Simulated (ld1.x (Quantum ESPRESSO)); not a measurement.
**In: generating and testing a PAW potential**

Do these settings give a usable potential? It is generated, then checked for transferability, scattering, ghosts and hardness.

Program: ld1.x (Quantum ESPRESSO) 7.5. Reference atom: PBE, scalar-relativistic, spherical and spin-unpolarised. All values are calculated.

### 1 The atom and the settings

Typed settings, in words:

| Property | Result |
| --- | --- |
| element | indium (In, Z = 49) |
| type | PAW |
| frozen core | [Ar] 3d10 |
| valence charge | 21 |
| reference configuration | 4s2 4p6 4d10 5s2 5p1 |
| partial waves | 4s (bound): rcut 1.15, rcutus 1.55 bohr; 5s (bound): rcut 1.15, rcutus 1.55 bohr; 4p (bound): rcut 1.20, rcutus 1.30 bohr; 5p (bound): rcut 1.20, rcutus 1.30 bohr; 4d (bound): rcut 0.90, rcutus 1.00 bohr; 4d channel at -0.05 Ry: rcut 0.90, rcutus 1.00 bohr; 4f channel at 0.15 Ry: rcut 1.45, rcutus 1.55 bohr; 4f channel at 1.15 Ry: rcut 1.45, rcutus 1.55 bohr |
| local potential | all-electron potential smoothed inside 1.25 bohr (lloc = -1) |
| core correction | Bessel-smoothed model core inside 0.60 bohr |
| augmentation charge | PSQ, inside the norm-conserving radii |

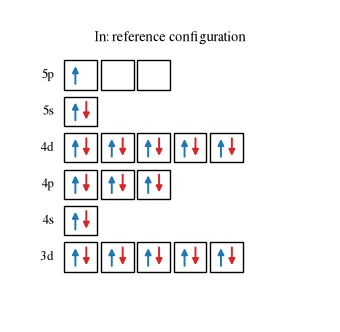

The outer shells as boxes. The arrows follow Hund's rule for the drawing; the calculation itself is spin-unpolarised.

The nodes and maxima of the atom's own shells, from an earlier all-electron run, set the scale for the radii.

All-electron outer shells of the reference configuration (PBE, scalar-relativistic, ld1.x):

| shell | level (eV) | outermost node (bohr) | outermost maximum (bohr) |
| --- | --- | --- | --- |
| 3p | -649.14 | 0.14 | 0.31 |
| 3d | -432.71 | – | 0.26 |
| 4s | -119.66 | 0.41 | 0.77 |
| 4p | -78.13 | 0.42 | 0.82 |
| 4d | -18.62 | 0.40 | 0.94 |
| 5s | -8.21 | 1.02 | 2.16 |
| 5p | -2.52 | 1.14 | 2.85 |

### 2 Generating the potential

File In.in:

```
 &input
   title='In', zed=49., rel=1, dft='PBE', iswitch=3,
   config='[Kr] 4d10 4f-2 5s2 5p1',
   nld=4, rlderiv=1.70, eminld=-11.0, emaxld=5.0, deld=0.04
 /
 &inputp
   pseudotype=3, lpaw=.true., tm=.true., lloc=-1, rcloc=1.25,
   nlcc=.true., new_core_ps=.true., rcore=0.60,
   which_augfun='PSQ', rmatch_augfun_nc=.true.,
   file_pseudopw='In.UPF', file_wfcaegen='ae.wfc', file_wfcncgen='nc.wfc', file_beta='beta', file_chi='chi', file_wfcusgen='us.wfc'
 /
8
4S  1  0   2.00   0.00  1.15  1.55  0.0
5S  2  0   2.00   0.00  1.15  1.55  0.0
4P  2  1   6.00   0.00  1.20  1.30  0.0
5P  3  1   1.00   0.00  1.20  1.30  0.0
4D  3  2  10.00   0.00  0.90  1.00  0.0
4D  3  2   0.00  -0.05  0.90  1.00  0.0
4F  4  3  -2.00   0.15  1.45  1.55  0.0
4F  4  3  -2.00   1.15  1.45  1.55  0.0
 &test
   configts(1)='4s2 4p6 4d10 5s2 5p1'
 /
```

On the command line:

```bash
$ ld1.x < In.in > In.out
```

The output, In.out (without the banner and most projector matrices):

```text
     Program LD1 v.7.5
     --------------------------- All-electron run ----------------------------

     In
     scalar relativistic calculation

     atomic number is 49.00
     dft =PBE   lsd =0 sic =0 latt =0  beta=0.20 tr2=1.0E-14
     Exchange-correlation= PBE
                           (   1   4   3   4   0   0   0)
     mesh =1241 r(mesh) = 100.30140 a.u. xmin = -7.00 dx = 0.01250
     1 Ry =  13.60569312 eV, c = 137.03599908

     n l     nl                  e(Ry)          e(Ha)          e(eV)
     1 0     1S 1( 2.00)     -2039.9100     -1019.9550    -27754.3892
     2 0     2S 1( 2.00)      -305.4337      -152.7169     -4155.6374
     2 1     2P 1( 6.00)      -274.1375      -137.0687     -3729.8300
     3 0     3S 1( 2.00)       -57.9587       -28.9793      -788.5681
     3 1     3P 1( 6.00)       -47.7106       -23.8553      -649.1352
     4 0     4S 1( 2.00)        -8.7948        -4.3974      -119.6592
     4 1     4P 1( 6.00)        -5.7424        -2.8712       -78.1300
     3 2     3D 1(10.00)       -31.8038       -15.9019      -432.7123
     4 2     4D 1(10.00)        -1.3688        -0.6844       -18.6233
     5 0     5S 1( 2.00)        -0.6035        -0.3017        -8.2110
     5 1     5P 1( 1.00)        -0.1851        -0.0926        -2.5185

     final scf error:  6.5E-15 reached in  26 iterations

     Etot =  -11763.278081 Ry,   -5881.639040 Ha, -160047.551690 eV

     Ekin =   12261.098761 Ry,    6130.549381 Ha,  166820.747093 eV
     Encl =  -28443.021702 Ry,  -14221.510851 Ha, -386987.024767 eV
     Eh   =    4737.642377 Ry,    2368.821188 Ha,   64458.908302 eV
     Exc  =    -318.997517 Ry,    -159.498758 Ha,   -4340.182318 eV

     normalization and overlap integrals

     s(1S/1S) =  1.000000  <r> =   0.0297  <r2> =    0.0012  r(max) =   0.0192
     s(2S/2S) =  1.000000  <r> =   0.1285  <r2> =    0.0195  r(max) =   0.1090
     s(2P/2P) =  1.000000  <r> =   0.1122  <r2> =    0.0154  r(max) =   0.0870
     s(3S/3S) =  1.000000  <r> =   0.3486  <r2> =    0.1390  r(max) =   0.3153
     s(3P/3P) =  1.000000  <r> =   0.3471  <r2> =    0.1399  r(max) =   0.3075
     s(4S/4S) =  1.000000  <r> =   0.8480  <r2> =    0.8143  r(max) =   0.7658
     s(4P/4P) =  1.000000  <r> =   0.9218  <r2> =    0.9725  r(max) =   0.8152
     s(3D/3D) =  1.000000  <r> =   0.3243  <r2> =    0.1250  r(max) =   0.2581
     s(4D/4D) =  1.000000  <r> =   1.1828  <r2> =    1.6828  r(max) =   0.9354
     s(5S/5S) =  1.000000  <r> =   2.6097  <r2> =    7.8334  r(max) =   2.1612
     s(5P/5P) =  1.000000  <r> =   3.7447  <r2> =   16.6771  r(max) =   2.8453

     ------------------------ End of All-electron run ------------------------

     --------------------- Generating PAW atomic setup --------------------

      Generating local potential from pseudized AE potential:
      Matching radius rcloc =   1.2500

      Local pseudo, rcloc= 1.263 Estimated cut-off energy=    15.80 Ry

      Computing core charge for nlcc:

       r > 0.60 : true rho core
      Core charge pseudized with two Bessel functions
      Integrated core pseudo-charge :  14.51
      Wfc-us  4S rcutus= 1.542  Estimated cut-off energy=    23.93 Ry
      Wfc-us  5S rcutus= 1.542  Estimated cut-off energy=    48.77 Ry
      Wfc-us  4P rcutus= 1.295  Estimated cut-off energy=    49.89 Ry
      Wfc-us  5P rcutus= 1.295  Estimated cut-off energy=    87.13 Ry
      Wfc-us  4D rcutus= 1.008  Estimated cut-off energy=   110.21 Ry
      Wfc-us  4D rcutus= 1.008  Estimated cut-off energy=   112.93 Ry
      Wfc-us  4F rcutus= 1.542  Estimated cut-off energy=    59.97 Ry
      Wfc-us  4F rcutus= 1.542  Estimated cut-off energy=    61.16 Ry

     Required augmentation: PSQ   radius:    1.550000

     Q pseudized with Bessel functions
     Expected ecutrho=     564.7171 due to l1=  2   l2=  3

     Estimated PAW energy = -658.185331 Ryd

     The PAW screened D coefficients
    10.11594     9.17009     0.00000     0.00000     0.00000     0.00000
     0.00000     0.00000
     9.17009     5.80034     0.00000     0.00000     0.00000     0.00000
     0.00000     0.00000
     0.00000     0.00000     2.67024     1.00112     0.00000     0.00000
     0.00000     0.00000
     0.00000     0.00000     1.00112     0.24457     0.00000     0.00000
     0.00000     0.00000
     0.00000     0.00000     0.00000     0.00000    -0.42887    -0.34915
     0.00000     0.00000
     0.00000     0.00000     0.00000     0.00000    -0.34915    -0.28306
     0.00000     0.00000
     0.00000     0.00000     0.00000     0.00000     0.00000     0.00000
    -0.11088    -0.11595
     0.00000     0.00000     0.00000     0.00000     0.00000     0.00000
    -0.11595    -0.11606

     The PAW descreened D coefficients (US)
     2.25397    -0.66930     0.00000     0.00000     0.00000     0.00000
     0.00000     0.00000
    -0.66930    -2.45012     0.00000     0.00000     0.00000     0.00000
     0.00000     0.00000
     0.00000     0.00000     0.23646    -0.80708     0.00000     0.00000
     0.00000     0.00000
     0.00000     0.00000    -0.80708    -0.39499     0.00000     0.00000
     0.00000     0.00000
     0.00000     0.00000     0.00000     0.00000    -0.60738    -0.49782
     0.00000     0.00000
     0.00000     0.00000     0.00000     0.00000    -0.49782    -0.40542
     0.00000     0.00000
     0.00000     0.00000     0.00000     0.00000     0.00000     0.00000
     0.83203     0.87241
     0.00000     0.00000     0.00000     0.00000     0.00000     0.00000
     0.87241     0.93791

     ------------------- End of pseudopotential generation -------------------

     [... the all-electron block is printed once more ...]


     Computing logarithmic derivative in   1.69376
     Computing logarithmic derivative in   1.69376
     Computing the partial wave expansion
     R is outside the sphere for l=    0 j= 0.00
     R is outside the sphere for l=    0 j= 0.00
     R is outside the sphere for l=    1 j= 0.00
     R is outside the sphere for l=    1 j= 0.00
     R is outside the sphere for l=    2 j= 0.00
     R is outside the sphere for l=    2 j= 0.00
     R is outside the sphere for l=    3 j= 0.00
     R is outside the sphere for l=    3 j= 0.00

     ---------------------- Testing the pseudopotential ----------------------

     In
     scalar relativistic calculation

     atomic number is 49.00   valence charge is 21.00
     dft = SLA  PW   PBX  PBC   lsd =0 sic =0 latt =0  beta=0.20 tr2=1.0E-14
     mesh =1241 r(mesh) = 100.30140 xmin = -7.00 dx = 0.01250

     n l     nl             e AE (Ry)        e PS (Ry)    De AE-PS (Ry)
     1 0     4S   1( 2.00)       -8.79479       -8.79470       -0.00009
     2 1     4P   1( 6.00)       -5.74245       -5.74237       -0.00008
     3 2     4D   1(10.00)       -1.36879       -1.36874       -0.00004
     2 0     5S   1( 2.00)       -0.60349       -0.60348       -0.00001
     3 1     5P   1( 1.00)       -0.18511       -0.18509       -0.00001

     eps = 3.8E-15  iter =  6

     Etot =  -11763.278081 Ry,   -5881.639040 Ha, -160047.551690 eV
     Etotps =  -658.185481 Ry,    -329.092740 Ha,   -8955.069671 eV

     Ekin =     500.027996 Ry,     250.013998 Ha,    6803.227469 eV
     Encl =   -1163.518753 Ry,    -581.759377 Ha,  -15830.479103 eV
     Ehrt =     324.303085 Ry,     162.151543 Ha,    4412.368256 eV
     Ecxc =    -318.997809 Ry,    -159.498904 Ha,   -4340.186293 eV
     (Ecc =     -67.144406 Ry,     -33.572203 Ha,    -913.546186 eV)

     ---------------------- End of pseudopotential test ----------------------
```

Wall time 1.8 s (1 thread of Neoverse-V2, shared host). This counts the later configuration tests of the new file too.

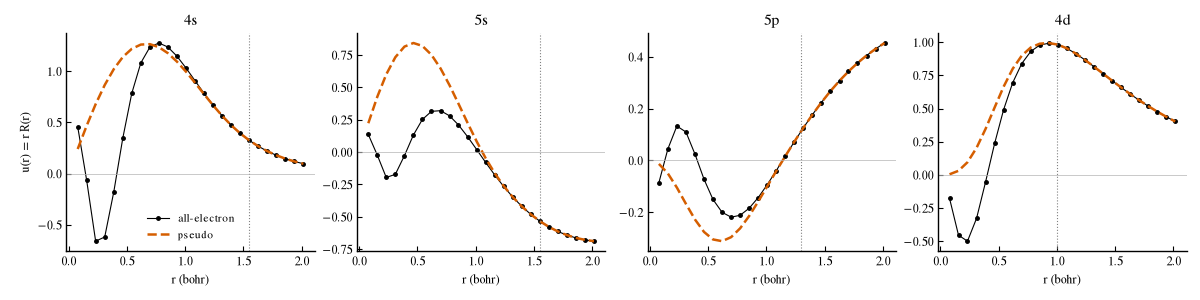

All-electron and pseudo partial waves (4s, 5s, 5p, 4d), with the matching radii dotted. The curves join 26 sampled radii, too few to resolve the innermost nodes.

[end of part 1 of 2]
